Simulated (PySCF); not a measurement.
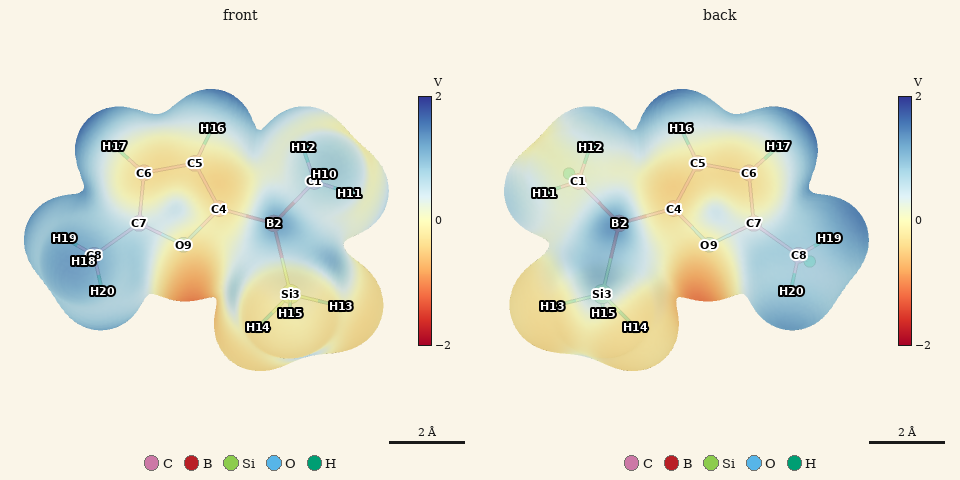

The picture shows: C6H11BOSi (SMILES CB([SiH3])c1ccc(C)o1). The molecular electrostatic potential painted on the density surface at 0.004 e/bohr³, seen from the front and from behind; red is negative and blue positive.

Geometry: GFN2-xTB.

These are results of PBE0/pcSseg-1, SCF density, gas phase, non-relativistic (PySCF), not measurements.

```yaml
atoms:
  - { symbol: C, position_ang: [-2.6175, -1.0108, -1.0009] }
  - { symbol: B, position_ang: [-1.5848, -0.0306, -0.3175] }
  - { symbol: Si, position_ang: [-2.1568, 1.5185, 0.7492] }
  - { symbol: C, position_ang: [-0.0937, -0.3354, -0.4297] }
  - { symbol: C, position_ang: [0.6312, -1.3217, -1.0784] }
  - { symbol: C, position_ang: [1.9895, -1.0942, -0.8132] }
  - { symbol: C, position_ang: [2.0374, 0.0215, -0.0133] }
  - { symbol: C, position_ang: [3.1904, 0.7309, 0.6006] }
  - { symbol: O, position_ang: [0.8053, 0.4756, 0.2164] }
  - { symbol: H, position_ang: [-2.9330, -1.7491, -0.2606] }
  - { symbol: H, position_ang: [-3.5273, -0.5125, -1.3310] }
  - { symbol: H, position_ang: [-2.2168, -1.5713, -1.8431] }
  - { symbol: H, position_ang: [-3.4843, 2.0459, 0.3840] }
  - { symbol: H, position_ang: [-1.2665, 2.6884, 0.6803] }
  - { symbol: H, position_ang: [-2.2674, 1.2102, 2.1873] }
  - { symbol: H, position_ang: [0.2247, -2.1132, -1.6754] }
  - { symbol: H, position_ang: [2.8264, -1.6655, -1.1613] }
  - { symbol: H, position_ang: [3.4047, 0.3225, 1.5888] }
  - { symbol: H, position_ang: [4.0761, 0.6146, -0.0183] }
  - { symbol: H, position_ang: [2.9570, 1.7870, 0.7137] }
```

Describe the electrostatic potential map.

The most negative region (about −1.0 V) lies over O9, the most positive (about +1.6 V) over H16 and H17. O9 is a likely acceptor of a hydrogen bond.

How polar is the molecule by this calculation?

Its dipole moment is 3.41 D.

Time and hardware: the PBE0/pcSseg-1 NMR shielding run behind this (20 atoms in its input) took 2.9 min of wall time on one thread of Intel Xeon at 2.5 GHz, with a peak memory of 1 GiB. The host was shared with other jobs.
